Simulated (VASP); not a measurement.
# Ta(100), as cut: electronic structure

Wanted: what it costs to take an electron out of Ta(100), held as cut.

Calculated with VASP 6.6.1; LDA; plane waves and PAW (Ta).

### Step 1. Set-up

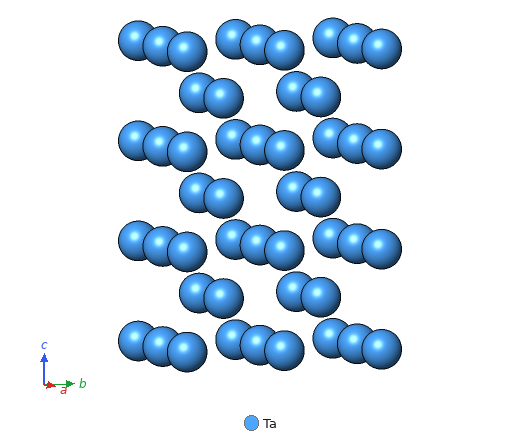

The starting structure, seen from the side, with the c axis up (tantalum blue). 2×2×1 cells are drawn. Some periodic images of atoms are drawn too.

The cell holds 7 atoms: 7 Ta. Its edges and angles: a = 3.310 Å, b = 3.310 Å, c = 27.930 Å, α = 90.0°, β = 90.0°, γ = 90.0°. Vacuum lies along c.

Structure file:

```
Ta
1.0
     3.31000    0.00000    0.00000
     0.00000    3.31000    0.00000
     0.00000    0.00000   27.93000
Ta
7
Cartesian
  0.0000 0.0000 9.0000
  1.6550 1.6550 10.6550
  0.0000 0.0000 12.3100
  1.6550 1.6550 13.9650
  0.0000 0.0000 15.6200
  1.6550 1.6550 17.2750
  0.0000 0.0000 18.9300
```

### Step 2. Vacuum level and density of states

A static run writes the electrostatic potential without exchange and correlation (LVHAR), which is flat in the vacuum and gives the level to count from. The dipole correction cancels the field that unlike faces would set up across the vacuum.

INCAR reads:

```
SYSTEM = Ta
PREC = Normal
ENCUT = 300
EDIFF = 1E-06
NELM = 120
ISMEAR = -1
SIGMA = 0.1
LREAL = .FALSE.
ALGO = Fast
GGA = CA
NBANDS = 35
LASPH = .TRUE.
LORBIT = 11
LWAVE = .FALSE.
LCHARG = .TRUE.
IDIPOL = 3
LDIPOL = .TRUE.
DIPOL = 0.5 0.5 0.5
LVHAR = .TRUE.
LVACPOTAV = .TRUE.
LELF = .TRUE.
NEDOS = 1500
```

POSCAR reads:

```
Ta
1.0
    3.3100000000      0.0000000000      0.0000000000
    0.0000000000      3.3100000000      0.0000000000
    0.0000000000      0.0000000000     27.9300000000
Ta
7
Direct
    0.0000000000      0.0000000000      0.3222341568
    0.5000000000      0.5000000000      0.3814894379
    0.0000000000      0.0000000000      0.4407447189
    0.5000000000      0.5000000000      0.5000000000
    0.0000000000      0.0000000000      0.5592552811
    0.5000000000      0.5000000000      0.6185105621
    0.0000000000      0.0000000000      0.6777658432
```

KPOINTS reads:

```
Automatic mesh
0
Gamma
12 12 1
0 0 0
```

KPOINTS_OPT reads:

```
Line mode
14
Line-mode
Reciprocal
  0.50000000   0.50000000   0.00000000 M
  0.00000000   0.00000000   0.00000000 GAMMA

  0.00000000   0.00000000   0.00000000 GAMMA
  0.00000000   0.50000000   0.00000000 X

  0.00000000   0.50000000   0.00000000 X
  0.50000000   0.50000000   0.00000000 M
```

PAW data sets: Ta (LDA family, release 64).

Command:

```sh
$ mpirun -np 2 vasp_std
```

What it wrote:

```text
[banner, memory and clock lines left out]
running    2 mpi-ranks, on    1 nodes
 distrk:  each k-point on    2 cores,    1 groups
 distr:  one band on    1 cores,    2 groups

 POSCAR found type information on POSCAR Ta
 POSCAR found :  1 types and       7 ions
 LDA part: xc-table for (Slater(with rela. corr.)+CA(PZ))
 , standard interpolation
|                                                                             |
|           W    W    AA    RRRRR   N    N  II  N    N   GGGG   !!!           |
|           W    W   A  A   R    R  NN   N  II  NN   N  G    G  !!!           |
|           W    W  A    A  R    R  N N  N  II  N N  N  G       !!!           |
|           W WW W  AAAAAA  RRRRR   N  N N  II  N  N N  G  GGG   !            |
|           WW  WW  A    A  R   R   N   NN  II  N   NN  G    G                |
|           W    W  A    A  R    R  N    N  II  N    N   GGGG   !!!           |
|                                                                             |
|     The number of bands has been changed from the values supplied in        |
|     The orbitals not found in the WAVECAR file will be initialized with     |
|     random numbers, which is usually adequate. For correlated               |
|     calculations, however, you should redo the groundstate calculation.     |
|     I found NBANDS = 35. Now, NBANDS = 36.                                  |
|                                                                             |

 POSCAR, INCAR and KPOINTS ok, starting setup
 FFT: planning ... GRIDC
 FFT: planning ... GRID_SOFT
 FFT: planning ... GRID
 WAVECAR not read
 entering main loop
       N       E                     dE             d eps       ncg     rms          rms(c)
DAV:   1     0.623288479133E+02    0.62329E+02   -0.86121E+03  2032   0.473E+02
DAV:   2    -0.806694037247E+02   -0.14300E+03   -0.12925E+03  2936   0.118E+02
DAV:   3    -0.941330355049E+02   -0.13464E+02   -0.12731E+02  2532   0.347E+01
DAV:   4    -0.947276913507E+02   -0.59466E+00   -0.58530E+00  3152   0.749E+00
DAV:   5    -0.947507125095E+02   -0.23021E-01   -0.22980E-01  3140   0.140E+00    0.355E+01
RMM:   6    -0.121440986625E+03   -0.26690E+02   -0.62673E+01  2840   0.168E+01    0.241E+01
RMM:   7    -0.110911135609E+03    0.10530E+02   -0.38919E+01  2587   0.141E+01    0.202E+01
RMM:   8    -0.905878869558E+02    0.20323E+02   -0.82961E+00  2141   0.772E+00    0.119E+01
RMM:   9    -0.869069395826E+02    0.36809E+01   -0.19633E+00  2353   0.394E+00    0.677E+00
RMM:  10    -0.867681493194E+02    0.13879E+00   -0.53610E-01  2886   0.183E+00    0.607E+00
RMM:  11    -0.867631699038E+02    0.49794E-02   -0.90075E-02  3138   0.723E-01    0.595E+00
RMM:  12    -0.867777986498E+02   -0.14629E-01   -0.99907E-03  2929   0.251E-01    0.598E+00
RMM:  13    -0.868076092175E+02   -0.29811E-01   -0.66118E-03  2704   0.200E-01    0.613E+00
RMM:  14    -0.863975358435E+02    0.41007E+00   -0.30667E-01  3908   0.119E+00    0.592E+00
RMM:  15    -0.859803878049E+02    0.41715E+00   -0.13357E-01  3701   0.892E-01    0.413E+00
RMM:  16    -0.856687197959E+02    0.31167E+00   -0.24500E-01  3868   0.118E+00    0.181E+00
RMM:  17    -0.856325276590E+02    0.36192E-01   -0.37058E-02  3337   0.490E-01    0.925E-01
RMM:  18    -0.856228170728E+02    0.97106E-02   -0.12504E-02  2809   0.277E-01    0.555E-01
RMM:  19    -0.856228477610E+02   -0.30688E-04   -0.42652E-02  3349   0.475E-01    0.364E-01
RMM:  20    -0.856224941336E+02    0.35363E-03   -0.18075E-03  2913   0.115E-01    0.366E-01
RMM:  21    -0.856217452868E+02    0.74885E-03   -0.32439E-04  2841   0.479E-02    0.339E-01
RMM:  22    -0.856196320760E+02    0.21132E-02   -0.40220E-03  3279   0.143E-01    0.785E-02
RMM:  23    -0.856196487564E+02   -0.16680E-04   -0.25499E-04  2887   0.385E-02    0.376E-02
RMM:  24    -0.856197126828E+02   -0.63926E-04   -0.39087E-05  2889   0.161E-02    0.275E-02
RMM:  25    -0.856197286865E+02   -0.16004E-04   -0.45204E-05  2715   0.152E-02    0.128E-02
RMM:  26    -0.856197574560E+02   -0.28770E-04   -0.11130E-05  2491   0.941E-03    0.196E-02
RMM:  27    -0.856197696612E+02   -0.12205E-04   -0.27201E-05  2824   0.128E-02    0.509E-03
RMM:  28    -0.856197760504E+02   -0.63891E-05   -0.14266E-05  2786   0.854E-03    0.133E-02
RMM:  29    -0.856197764979E+02   -0.44753E-06   -0.76530E-06  2478   0.750E-03
|                                                                             |
|           W    W    AA    RRRRR   N    N  II  N    N   GGGG   !!!           |
|           W    W   A  A   R    R  NN   N  II  NN   N  G    G  !!!           |
|           W    W  A    A  R    R  N N  N  II  N N  N  G       !!!           |
|           W WW W  AAAAAA  RRRRR   N  N N  II  N  N N  G  GGG   !            |
|           WW  WW  A    A  R   R   N   NN  II  N   NN  G    G                |
|           W    W  A    A  R    R  N    N  II  N    N   GGGG   !!!           |
|                                                                             |
|     Did not find any points to average over, which means that no vacuum     |
|     field-free region was found. Please increase the size of  your cell     |
|     in the dimension of the dipole correction to obtain accurate            |
|     workfunction values.                                                    |
|                                                                             |

   1 F= -.85619776E+02 E0= -.85490143E+02  d E =-.259267E+00
 Start KPOINTS_OPT (optional k-point list driver)
k-point batch [1-28\42]
       N       E                     dE             ncg
DAV:   1     0.174303742159E+04   -0.10955E+05     2016
DAV:   2    -0.168218741132E+04   -0.34252E+04     2820
DAV:   3    -0.205374969809E+04   -0.37156E+03     2772
DAV:   4    -0.207358419436E+04   -0.19834E+02     3192
DAV:   5    -0.207420095018E+04   -0.61676E+00     3136
DAV:   6    -0.207422093585E+04   -0.19986E-01     3288
DAV:   7    -0.207422166158E+04   -0.72572E-03     3256
DAV:   8    -0.207422168626E+04   -0.24688E-04     3040
DAV:   9    -0.207422168763E+04   -0.13644E-05     2384
DAV:  10    -0.207422168780E+04   -0.17536E-06     2088
k-point batch [29-42\42]
       N       E                     dE             ncg
DAV:   1     0.579104331770E+04   -0.12086E+05     1008
DAV:   2     0.405572971806E+04   -0.17353E+04     1484
DAV:   3     0.386527631110E+04   -0.19045E+03     1312
DAV:   4     0.385740803895E+04   -0.78683E+01     1608
DAV:   5     0.385717988460E+04   -0.22815E+00     1536
DAV:   6     0.385717194808E+04   -0.79365E-02     1624
DAV:   7     0.385717185591E+04   -0.92176E-04     1552
DAV:   8     0.385717185306E+04   -0.28429E-05     1392
DAV:   9     0.385717185292E+04   -0.14105E-06     1168
```

It took 77 s on 2 MPI ranks of Intel Xeon 6975P-C (Granite Rapids), shared host; peak memory 0.38 GiB.

Lines that name or quote the potential files are left out of all logs, and their timing lines are given in words.

Parts of OUTCAR (step 2):

```text
ion  position               nearest neighbor table
   1  0.000  0.000  0.322-   2 2.87   2 2.87   2 2.87   2 2.87   3 3.31
   2  0.500  0.500  0.381-   3 2.87   3 2.87   3 2.87   3 2.87   1 2.87   1 2.87   1 2.87   1 2.87
                             4 3.31
   3  0.000  0.000  0.441-   2 2.87   2 2.87   2 2.87   2 2.87   4 2.87   4 2.87   4 2.87   4 2.87
                             1 3.31   5 3.31
   4  0.500  0.500  0.500-   3 2.87   5 2.87   3 2.87   5 2.87   3 2.87   5 2.87   3 2.87   5 2.87
                             2 3.31   6 3.31
   5  0.000  0.000  0.559-   6 2.87   6 2.87   6 2.87   6 2.87   4 2.87   4 2.87   4 2.87   4 2.87
                             7 3.31   3 3.31
   6  0.500  0.500  0.619-   5 2.87   5 2.87   5 2.87   5 2.87   7 2.87   7 2.87   7 2.87   7 2.87
                             4 3.31
   7  0.000  0.000  0.678-   6 2.87   6 2.87   6 2.87   6 2.87   5 3.31

  LATTYP: Found a simple tetragonal cell.
 ALAT       =     3.3100000000
 C/A-ratio  =     8.4380664653

 Subroutine GETGRP returns: Found 16 space group operations
 (whereof 16 operations were pure point group operations)

The static configuration has the point symmetry D_4h.

 Found     28 irreducible k-points:

   k-points           NKPTS =     28   k-points in BZ     NKDIM =     28   number of bands    NBANDS=     36

   dimension x,y,z NGX =    14 NGY =   14 NGZ =  120
   dimension x,y,z NGXF=    28 NGYF=   28 NGZF=  240

   ENCUT  =  300.0 eV  22.05 Ry    4.70 a.u.   4.67  4.67 39.44*2*pi/ulx,y,z

   NELECT =      35.0000    total number of electrons

 k-points in reciprocal lattice and weights: Automatic mesh
   0.00000000  0.00000000  0.00000000       0.007
   0.08333333  0.00000000  0.00000000       0.028
   0.16666667  0.00000000  0.00000000       0.028
   0.25000000  0.00000000  0.00000000       0.028
   0.33333333  0.00000000  0.00000000       0.028
   0.41666667  0.00000000  0.00000000       0.028
   0.50000000  0.00000000  0.00000000       0.014
   0.08333333  0.08333333  0.00000000       0.028
   0.16666667  0.08333333  0.00000000       0.056
[...]
0.50000000  0.41666667  0.00000000       0.028
   0.50000000  0.50000000  0.00000000       0.007

 dipolmoment           0.000000      0.000000     -0.000000 electrons x Angstroem

 average (electrostatic) potential at core
       1 -42.2697       2 -41.2064       3 -41.0320       4 -41.0123       5 -41.0320
       6 -41.2064       7 -42.2697

 E-fermi :   0.1034

 k-point     1 :       0.0000    0.0000    0.0000
  band No.  band energies     occupation
    ...
      9      -2.9623      2.00000
     10      -2.2921      2.00000
     11      -1.0954      1.99999
     12       0.0059      1.45223
     13       0.0517      1.25281
     14       0.3548      0.14977
     15       0.5216      0.03008
     16       0.5216      0.03008
     17       0.5886      0.01550
     18       0.5886      0.01550
    ...

 k-point     2 :       0.0833    0.0000    0.0000
  band No.  band energies     occupation
    ...
     10      -2.2266      2.00000
     11      -1.1229      1.99999
     12      -0.0910      1.74951
     13      -0.0042      1.49149
     14       0.0922      1.05567
     15       0.2954      0.25556
     16       0.3345      0.18037
     17       0.5666      0.01928
     18       0.5671      0.01917
     19       0.6754      0.00653
    ...

 k-point     3 :       0.1667    0.0000    0.0000
  band No.  band energies     occupation
    ...
     13      -0.1945      1.90317
     14      -0.1739      1.88236
     15      -0.1231      1.81182
     16       0.0383      1.31440
     17       0.1752      0.65547
     18       0.3570      0.14668
     19       0.4325      0.07175
     20       0.9702      0.00034
     21       0.9752      0.00033
     22       1.0195      0.00021
    ...

  Total      -15.6794658    -15.6794658    -12.1522842      0.0000000      0.0000000     -0.0000000
  in kB      -82.0946622    -82.0946622    -63.6270191      0.0000000      0.0000000     -0.0000000
  external PRESSURE =     -75.9387812 kB  Pullay stress =       0.0000000 kB

  energy-cutoff  :      300.00
  volume of cell :      306.00
      direct lattice vectors                 reciprocal lattice vectors
     3.310000000  0.000000000  0.000000000     0.302114804  0.000000000  0.000000000
     0.000000000  3.310000000  0.000000000     0.000000000  0.302114804  0.000000000
     0.000000000  0.000000000 27.930000000     0.000000000  0.000000000  0.035803795

 POSITION                                       TOTAL-FORCE (eV/Angst)
 -----------------------------------------------------------------------------------
      0.00000      0.00000      9.00000         0.000000      0.000000      2.054337
      1.65500      1.65500     10.65500         0.000000     -0.000000     -1.104384
      0.00000      0.00000     12.31000        -0.000000      0.000000     -0.353177
      1.65500      1.65500     13.96500         0.000000      0.000000      0.000000
      0.00000      0.00000     15.62000         0.000000      0.000000      0.353177
      1.65500      1.65500     17.27500         0.000000      0.000000      1.104384
      0.00000      0.00000     18.93000         0.000000      0.000000     -2.054337
 -----------------------------------------------------------------------------------
    total drift:                                0.000000      0.000000      0.000000

  FREE ENERGIE OF THE ION-ELECTRON SYSTEM (eV)
  ---------------------------------------------------
  free  energy   TOTEN  =       -85.6197764979 eV

  energy  without entropy=      -85.3605093650  energy(sigma->0) =      -85.49014293

 vacuum level on the upper side and lower side of the slab         4.342         4.342

 total charge
# of ion       s       p       d       tot
------------------------------------------
    1        0.679   0.417   3.062   4.158
    2        0.688   0.686   3.363   4.738
    3        0.679   0.688   3.398   4.765
    4        0.682   0.694   3.385   4.761
    5        0.679   0.688   3.398   4.765
    6        0.688   0.686   3.363   4.738
    7        0.679   0.417   3.062   4.158
--------------------------------------------------
tot          4.775   4.278  23.031  32.084

[... 3 further parts left out ...]
```

This run has no spin polarisation. Its electron count is odd, so without a moment it is a metal by construction. The data set Ta keeps the semicore shell frozen, which is cheaper and a little less accurate.

Numbers from this step:

* electronic steps: 29
* electrons: 35
* free energy (TOTEN): -85.6198 eV
* energy at zero smearing: -85.4901 eV
* Fermi energy: 0.1034 eV
* metallic: yes
* DOS at the Fermi level: 7.570 states/eV/cell
* dipole moment: 0, 0, 0 e·Å
* vacuum levels: 4.342, 4.342 eV
* work functions of the upper and lower face: 4.239, 4.239 eV

Electronic bands along the path, in eV, zero at the Fermi level; # counts the bands kept:

```csv
point,#14,#15,#16,#17,#18,#19,#20,#21
M,-1.21,-1.21,-0.40,-0.40,0.71,0.71,2.18,2.18
Γ,0.25,0.42,0.42,0.49,0.49,0.63,0.63,0.70
X,-0.83,-0.81,0.00,0.14,0.19,0.21,0.33,1.04
M,-1.21,-1.21,-0.40,-0.40,0.71,0.71,2.18,2.18
```

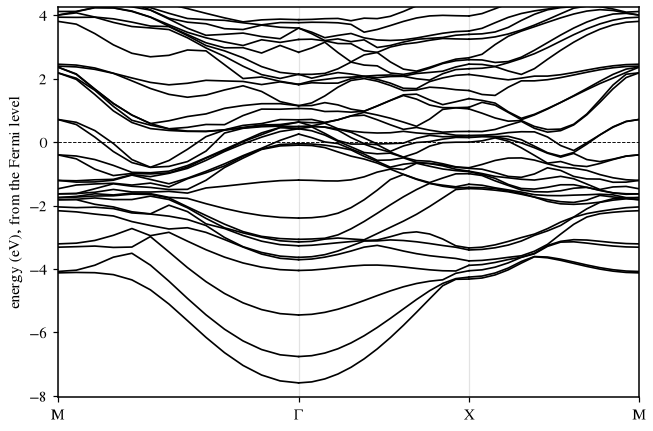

Electronic bands along the path.

The density of states has structure finer than the step of the table below, so its rows give means over 1 eV, whole bins alone (the curve runs from -8.57 to 6.23 eV). Peaks (eV: height): total -1.3: 11.5, -0.7: 11.5, 0.4: 11.0, 4.3: 10.7; Ta s -3.9: 1.61, 4.6: 0.333; Ta p -3.0: 0.838, -0.7: 1.73, 2.0: 0.952; Ta d -1.4: 9.62, 0.3: 8.59, 2.0: 5.61, 4.3: 9.29.

Means over bins of 0.050 eV. The density of states by energy, zero at the Fermi level; means over each step; values in states/eV/cell:

| energy (eV) | total | Ta s | Ta p | Ta d |
| --- | --- | --- | --- | --- |
| -8 | 0.0374 | 0.0298 | 9.1e-4 | 0 |
| -7 | 0.385 | 0.293 | 0.0240 | 0.00350 |
| -6 | 0.767 | 0.528 | 0.0888 | 0.0323 |
| -5 | 1.53 | 0.871 | 0.224 | 0.235 |
| -4 | 4.07 | 1.43 | 0.429 | 1.85 |
| -3 | 6.63 | 1.13 | 0.672 | 4.21 |
| -2 | 6.48 | 0.233 | 0.687 | 5.11 |
| -1 | 10.8 | 0.165 | 1.43 | 8.55 |
| 0 | 9.07 | 0.179 | 1.29 | 6.71 |
| 1 | 5.96 | 0.110 | 0.792 | 4.13 |
| 2 | 6.69 | 0.175 | 0.769 | 4.70 |
| 3 | 6.70 | 0.126 | 0.337 | 5.76 |
| 4 | 9.09 | 0.186 | 0.264 | 7.90 |
| 5 | 3.75 | 0.144 | 0.144 | 3.26 |

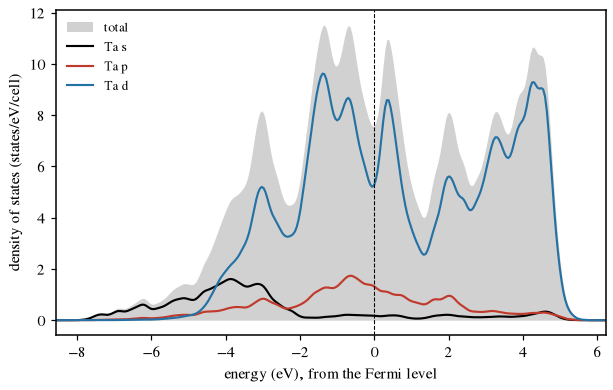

Density of states against energy.

The planar average of the electrostatic potential oscillates, so the rows of the table below give means over windows of 1.63 Å about each position, cut where the curve ends. Its maxima inside the range that stand out by 2 % of the span (Å: eV): 9.9: -5.32, 11.5: -5.34, 13.2: -5.27, 14.8: -5.27, 16.4: -5.34, 18.0: -5.32. Its minima: 9.1: -6.70, 10.7: -6.35, 12.3: -6.25, 14.0: -6.20, 15.6: -6.25, 17.2: -6.35, 18.9: -6.70.

Zero at the Fermi level. The planar average of the electrostatic potential by height; means over each step:

| height (Å) | planar average of the electrostatic potential (eV) |
| --- | --- |
| 0.81 | 4.24 |
| 2.44 | 4.24 |
| 4.07 | 4.24 |
| 5.71 | 4.18 |
| 7.33 | 2.38 |
| 8.96 | -5.45 |
| 10.59 | -5.78 |
| 12.22 | -5.73 |
| 13.85 | -5.68 |
| 15.48 | -5.72 |
| 17.11 | -5.79 |
| 18.75 | -5.79 |
| 20.38 | 1.47 |
| 22.00 | 4.14 |
| 23.64 | 4.24 |
| 25.27 | 4.24 |
| 26.89 | 4.24 |

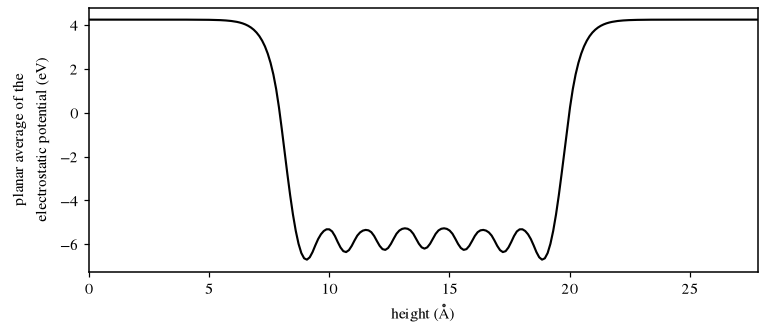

Planar average of the electrostatic potential, plotted against height.

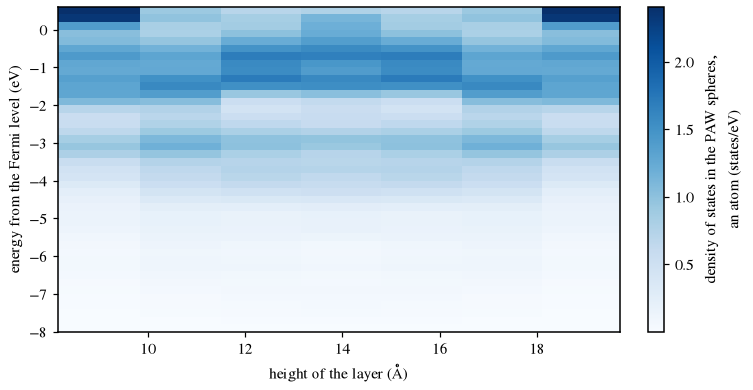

Density of states in the PAW spheres, an atom over height of the layer and energy from the Fermi level.

Force by atom:

```
atom  x (eV/Å)  y (eV/Å)  z (eV/Å)  size
 Ta1      0.00      0.00      2.05  2.05
 Ta2      0.00      0.00     -1.10  1.10
 Ta3      0.00      0.00     -0.35  0.35
 Ta4      0.00      0.00      0.00  0.00
 Ta5      0.00      0.00      0.35  0.35
 Ta6      0.00      0.00      1.10  1.10
 Ta7      0.00      0.00     -2.05  2.05
```

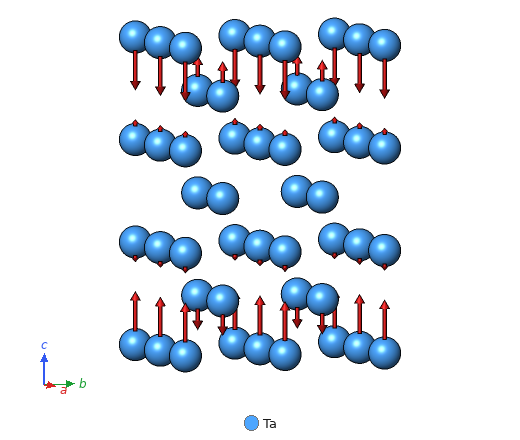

Force as arrows, the longest 2.05 eV/Å. 2×2×1 cells are drawn. Some periodic images of atoms are drawn too.

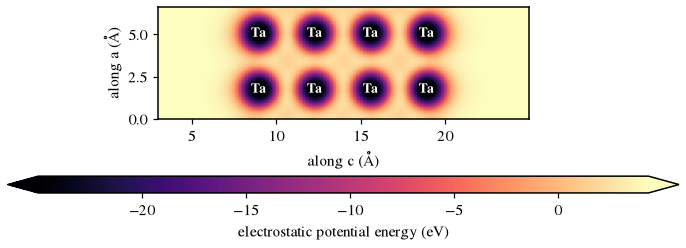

Electrostatic potential energy in the ca plane at fractional y = 0.000, with atoms of Ta within 0.2 Å of it. With pseudopotentials it is smooth inside the atoms' cores, unlike the true potential. The map starts off the cell's origin, so that atoms lie inside it. The far vacuum is left out of the map.

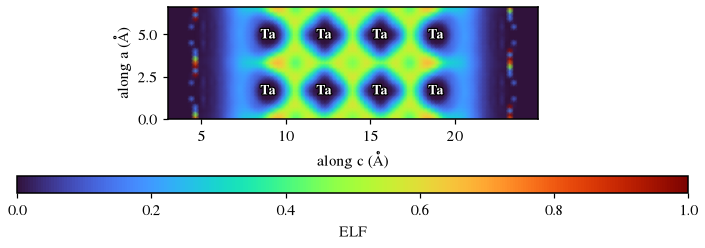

ELF in the ca plane at fractional y = 0.000, with atoms of Ta within 0.2 Å of it. It is the smooth field of the valence electrons, not physical close to the nuclei. The map starts off the cell's origin, so that atoms lie inside it. The far vacuum is left out of the map.

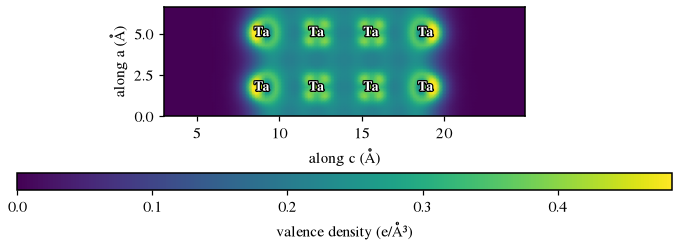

Valence density in the ca plane at fractional y = 0.000, with atoms of Ta within 0.2 Å of it. It is the smooth field of the valence electrons, not physical close to the nuclei. The map starts off the cell's origin, so that atoms lie inside it. The far vacuum is left out of the map.

The map of layer states is cut here 0.5 eV above the Fermi level, so it leaves out the states above that.

The vacuum level lies 4.24 eV above the Fermi level at the upper face; both faces agree, as the slab has next to no dipole.

The program found no field-free point at its default tolerance, but its printed level agrees with the flat part of the planar average.

On this mesh the fine structure of the density of states is sampling noise, and high empty states may be cut by the number of bands.

### Step 3. Derived quantities

This step: slab, LDA; plane waves and PAW (VASP 6.6.1).

Derived from the runs above.

### Step 4. What came out

```json
{"work function of the clean slab": "4.24 eV"}
```

**Reading.** The work function is 4.24 eV at both faces. Spin-orbit coupling is left out, which matters for the heavy elements here. No atom was relaxed. The cell in the plane was kept as given and was not relaxed here.

[Lines on the potential files, build, host, timing and source positions are cut from VASP's logs without a mark.]

[Logs are printed without paths, hosts, clocks, repeated set-up lines and the standing remarks that a program may print on its own settings, such as how far it seeks lower states.]

[Hosts, paths, dates, database ids (printed as entryN), source tags and the programs' standing remarks are cut or masked in the printed files.]

[Runs that stopped without an error message from VASP are left out.]

[In band tables of VASP the shares of atoms and orbitals are scaled to a sum of 1 inside the atoms' spheres.]
